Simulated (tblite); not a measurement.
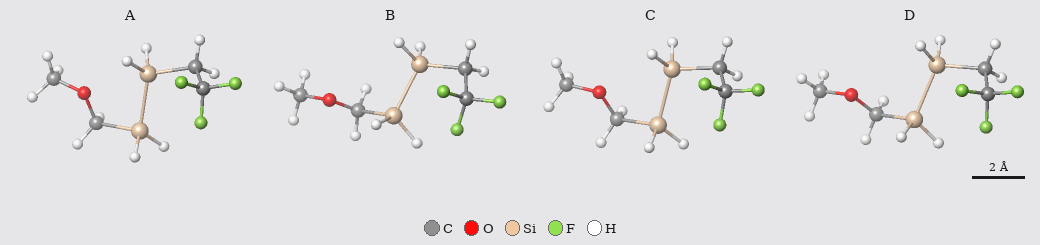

4 geometries from one relaxation of C₄H₁₁F₃OSi₂, in shuffled order. The picture is a ball-and-stick view, seen from a free direction.

Theory: tblite 0.8.0, GFN2-xTB geometry optimisation, gas phase. 

**Put them in the order of the run, from the start to the converged end.**

B, D, C, A. They are steps 0, 57, 95, 175, at +0.826 eV, +0.065 eV, +0.020 eV relative to the last. The largest moves after the best rigid fit, 1.61 Å, are those of H atoms. By element the largest moves are H 1.61 Å, C 0.85 Å, Si 0.79 Å, F 0.76 Å, O 0.63 Å. Among the contacts that change: O–Si 3.827 → 2.721 Å, Si–Si 2.232 → 2.320 Å, C–O 1.358 → 1.420 Å, C–Si 1.873 → 1.933 Å. Bond angles that change, for instance: C–Si–Si 106.8° → 95.9°, Si–Si–H 107.7° → 117.3°, C–Si–H 110.1° → 100.6°. Among other motions, groups turn about C–Si by about 65°, C–Si by about 30°. The energy falls by 0.826 eV in 175 geometry steps. The run took 3.2 s on 1 thread of Arm Neoverse N1, on a shared host.
